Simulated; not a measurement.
# Atoms in GeCl₂

GeCl₂ in the tetragonal space group P4₁2₁2; a = 6.360 Å and c = 8.767 Å. The picture shows the structure after relaxing cell and atoms with r²SCAN.

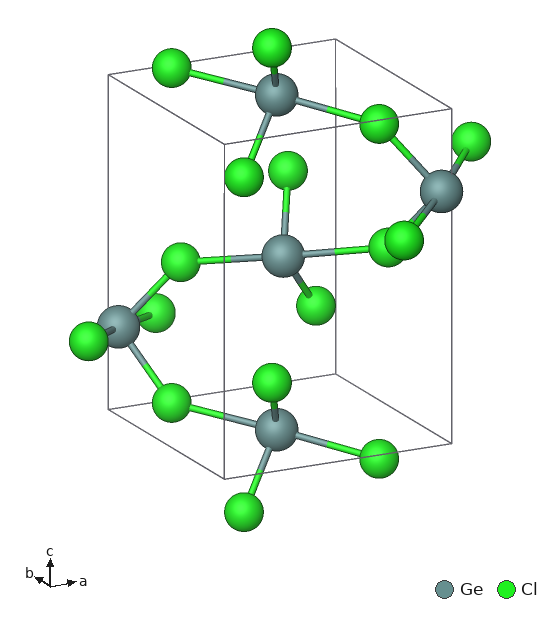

The frame is the conventional cell. Atoms beyond the cell are drawn where they complete the neighbours of those inside.

Around each Ge lie four Cl, two at 2.33 Å and two at 2.76 Å. Each Cl is bound to two Ge. Taken together, the bonds run through the whole crystal in three dimensions.

With 4 formula units in a cell of 354.6 Å³ the density is 2.69 g/cm³. The structure was constructed for the calculation and doesn't come from an experiment.

The run (cell relaxation, r2SCAN, GeCl2, 12 atoms, k-mesh 4×4×4, cutoff 500 eV) took 2.9 min on 8 threads of Arm Neoverse N1, shared host.
